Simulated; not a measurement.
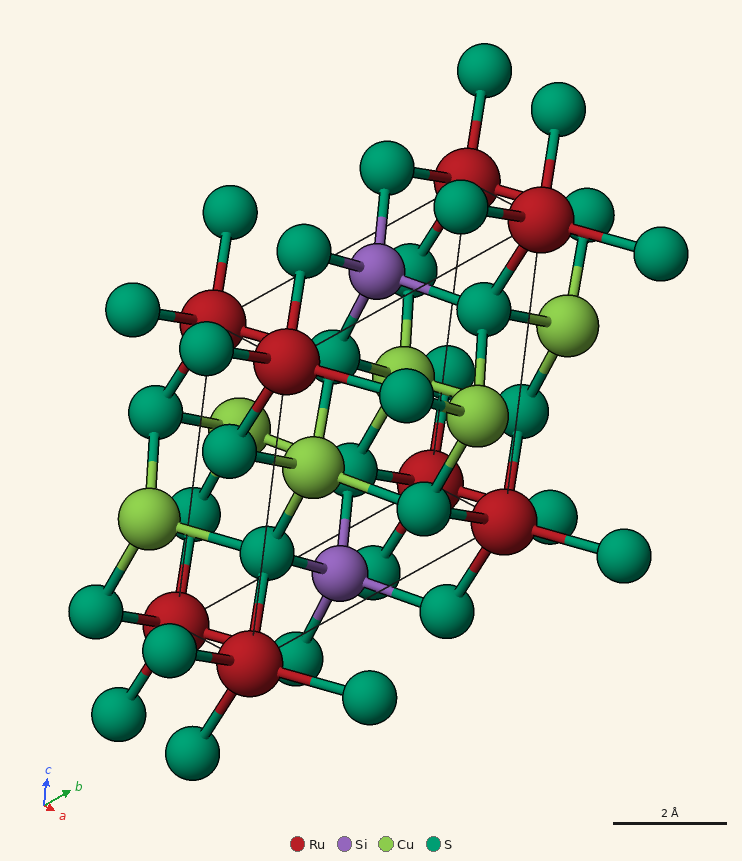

Crystal structure, ball-and-stick style, seen slightly off an axis. The simulation cell is outlined; an atom on or near a face, edge or corner is repeated at each equivalent position. Atoms of adjacent cells appear where they bond to atoms in the box.

```yaml
crystal:
  lattice:
    - [0.00000, 5.26357, 0.00000]
    - [5.26357, 0.00000, 0.00000]
    - [2.63178, 2.63178, -5.15718]
  atoms:
    - { symbol: Ru, position: [0.00000, 0.00000, 0.00000] }
    - { symbol: Si, position: [0.50000, 0.50000, 0.00000] }
    - { symbol: Cu, position: [0.75000, 0.25000, 0.50000] }
    - { symbol: Cu, position: [0.25000, 0.75000, 0.50000] }
    - { symbol: S, position: [0.39310, 0.39310, 0.75340] }
    - { symbol: S, position: [0.60690, 0.14650, 0.24660] }
    - { symbol: S, position: [0.85350, 0.85350, 0.75340] }
    - { symbol: S, position: [0.14650, 0.60690, 0.24660] }
```

Theory: DFT, PAW plane waves, LDA, spin-orbit. Numerical settings: 420 eV cutoff, a 6×6×5 k-point mesh, Gaussian smearing of 0.1 eV, no moments seeded, so the run stays non-magnetic, spinor wavefunctions.

Predict the Bader charges.

Cu +0.46 e; Si +2.35 e; Ru +0.46 e; S -0.93 e.

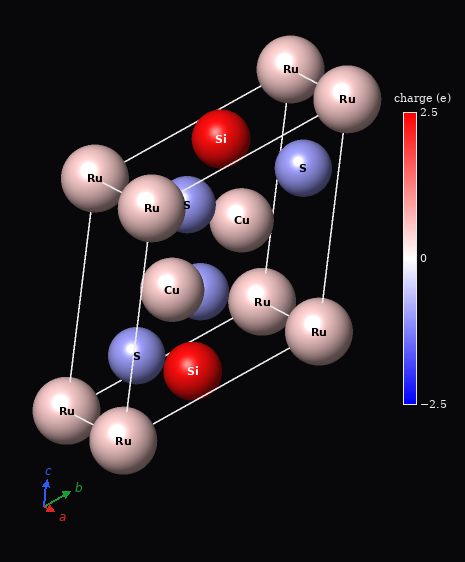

The atoms coloured by those charges.

The structure is a generated cell, made by putting these elements into a known structure type (the compound may or may not exist in this form); no relaxation was done. An electronic-structure calculation with the program was run on it.

At this level of theory the cell isn't at rest (stretched, at -7 GPa and force components up to 0.8 eV/Å), so its distances can differ from those at equilibrium, the more so the softer the solid.

The run behind this (8 atoms in its input) took 2.1 min (wall time) on 4 threads (processor not recorded). The program was a development build.
